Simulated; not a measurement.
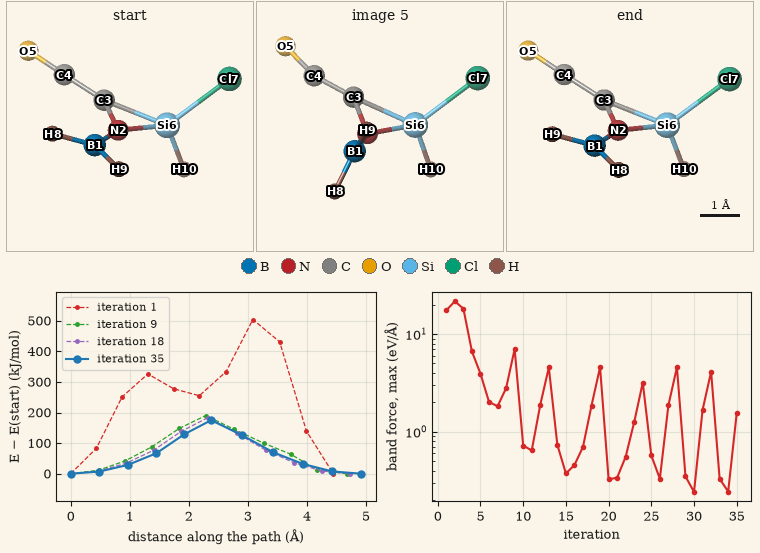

A nudged-elastic-band calculation for C$_{2}$H$_{3}$BClNOSi. Images are numbered from 0 (start) to 10 (end). The plot follows the band through its iterations. The picture is a ball-and-stick view, seen from a free direction.

Level of theory: RKS r2SCAN/STO-3G. Run with 9 movable images; climbing image; force threshold 0.03 eV/Å; iteration limit 35; optimiser L-BFGS; largest step 0.5 Å; starting path through a guess of the saddle point.

> How did the profile develop, and is the result final?

The result isn't final. The band hadn't converged when the run stopped after 35 iterations. The largest component of the band force went from 17 to 1.6 eV/Å. The barrier read from it is provisional: over the last two iterations the highest image moved from 176.8 kJ/mol to 174.9 kJ/mol. The step length is far from the usual. The first iteration put the highest image at 503.9 kJ/mol. The two ends have the same energy, and the highest point, image 5, lies 174.9 kJ/mol above the start.

Limits of the set-up: STO-3G is a minimal basis, so the numbers are rough.

Time and hardware: the r2SCAN/STO-3G path search behind this (10 atoms in its input) lasted 16 min of wall time on one thread of Intel Xeon Platinum 8488C (Sapphire Rapids), with a peak memory of 0.14 GiB. The host was shared, so the time is rough. The program was a development build.
